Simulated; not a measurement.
Input file:

```
crystal:
  lattice:
    - [2.7449201858, 0.0, 0.0]
    - [-1.3724600929, 2.3771706123, 0.0]
    - [0.0, 0.0, 8.7516098]
  atoms:
    - { symbol: Mo, position: [0.6666666667, 0.3333333333, 0.5] }
    - { symbol: Ru, position: [0.3333333333, 0.6666666667, 0.244655] }
    - { symbol: Ru, position: [0.3333333333, 0.6666666667, 0.755345] }
    - { symbol: Ru, position: [0.6666666667, 0.3333333333, 0.0] }
basis:
  ecutwfc: 420
kpoints:
  mp_grid: { grid: [18, 18, 6] }
hamiltonian:
  xc: pbe
scf:
  occupations: { method: fermi_dirac, width: 0.15 }
output:
  forces: true
  stress: true
  eigenvalues: true
  write_density: true
  write_potential: true
  elf: true
  volumetric_format: npy
relax:
  adjacent_minimum: "off"
  f_tol: 0.001
  max_steps: 60
  cell: { stress_tol: 0.01 }
```

Launched as:

```sh
dft run input.yaml --threads 1 --pin off --max-ram 3072MiB --backend cpu --events-out ev --progress --plain --runs-dir out
```

Below, planes, directions and counts refer to the conventional cell (a = 2.75 Å, b = 2.75 Å, c = 8.76 Å, α = 90.00°, β = 90.00°, γ = 120.00°).

The fields are those of the run's last geometry, not of the input's.

Space group P-6m2; a structure generated by program, which may or may not match a known phase; computed without spin polarisation.

Computed with an electronic-structure code, DFT PBE, scalar-relativistic, plane waves, PAW.

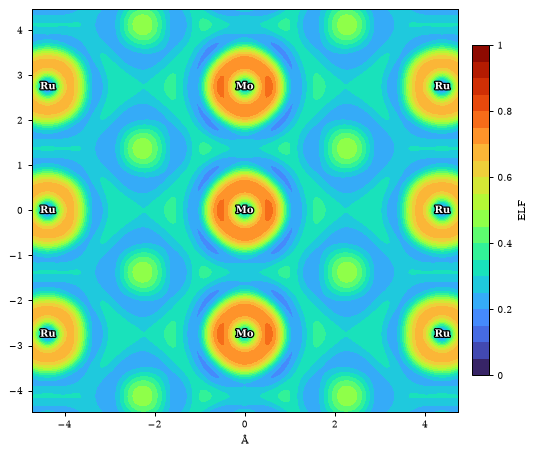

MoRu3. Electron localisation function on the (11̄0) plane of the conventional cell.

Core electrons are frozen (PAW), and the valence fields are smoothed inside the atomic spheres.

Question: What do the fields say about this system?

Answer:
- Atoms in the plane: Mo and Ru.
- Atoms just off the plane (Ru, 0.8 Å away) can leave unmarked features too.
- Mo–Mo (2.75 Å): the ELF is about 0.30 at the midpoint; no localised pair shows between them.
- Ru–Ru (2.75 Å): the ELF is about 0.30 at the midpoint.
- The features right at Mo and Ru lie inside the PAW spheres, where the map follows smoothed inner orbitals and isn't to be read closely.

The PBE cell relaxation behind this (4 atoms in its input) took 67 s (wall time) on one thread of Intel Xeon 6975P-C (Granite Rapids), with a peak memory of 0.57 GiB. The host was shared, and the program was a development build.
